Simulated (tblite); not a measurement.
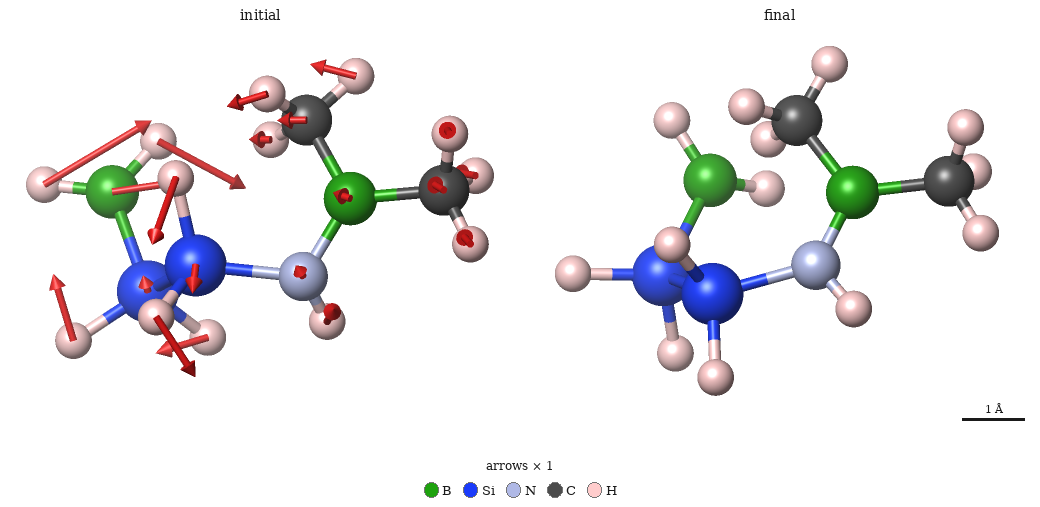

The structure of C₂H₁₃B₂NSi₂ before (left) and after (right) a relaxation, at one scale. The red arrows give the displacements, at their true length.

A ball-and-stick model, seen at a tilt.

The calculation used tblite, GFN2-xTB geometry optimisation, gas phase. 

Question: What changed between the two?

Answer: An H atom moves most after the best rigid fit: 2.08 Å. Largest moves by element: H 2.08 Å, B 1.30 Å, C 0.59 Å, Si 0.54 Å, N 0.28 Å. Some distances before and after: B–H 3.138 → 1.692 Å, B–N 1.495 → 1.394 Å, Si–Si 2.231 → 2.328 Å, C–H 1.120 → 1.088 Å. Bond angles that change, for instance: Si–N–B 115.4° → 129.8°, Si–Si–H 105.5° → 115.4°, B–Si–H 105.5° → 115.1°. Among other motions, groups turn about Si–Si by about 70°, B–Si by about 25°, B–C by about 25°. Over 231 geometry steps the energy falls by 1.354 eV.

The GFN2-xTB geometry optimisation behind this (20 atoms in its input) took 1.6 s (wall time) on one thread of Arm Neoverse V2, with a peak memory of 0.18 GiB. The host was shared with other jobs, which can slow a run.
